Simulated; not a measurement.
```yaml
crystal:
  periodic: [false, false, false]
  atoms:
    - {symbol: Al, position_ang: [-0.221708, -0.758056, 0.209038]}
    - {symbol: S, position_ang: [0.914984, 0.961140, -0.558713]}
    - {symbol: H, position_ang: [-1.664220, -0.443721, 0.830336]}
    - {symbol: H, position_ang: [-0.166970, 1.407597, -0.119906]}
basis:
  gaussian: {orbitals: def2-TZVPP}
magnetization: {spin_polarized: true, initial_magnetization: 1}
hamiltonian: {xc: r2scan, dispersion: d4}
```

Geometry: moved along internal coordinates away from the minimum.

Describe the molecule in this file.

Formula AlH2S. As SMILES it reads `[AlH][SH]`. It is an open-shell species. All atoms lie on one plane. Coordination: 1 Al bent; 1 S bent.

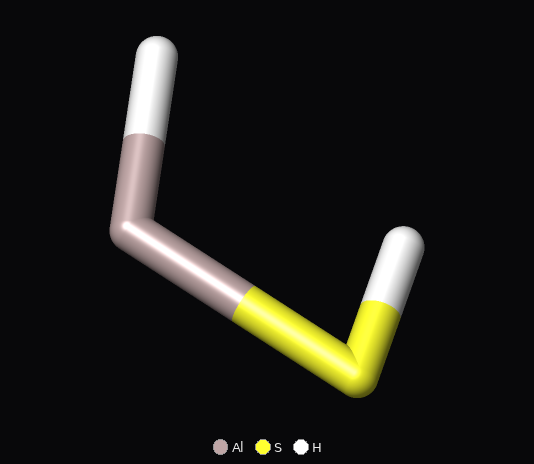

Figure made from data computed with an electronic-structure code.

Timing: the r2SCAN-D4/def2-TZVPP run behind this (4 atoms in its input) needed 5.5 s (wall time) on 2 threads (processor not recorded). The program was a development build.
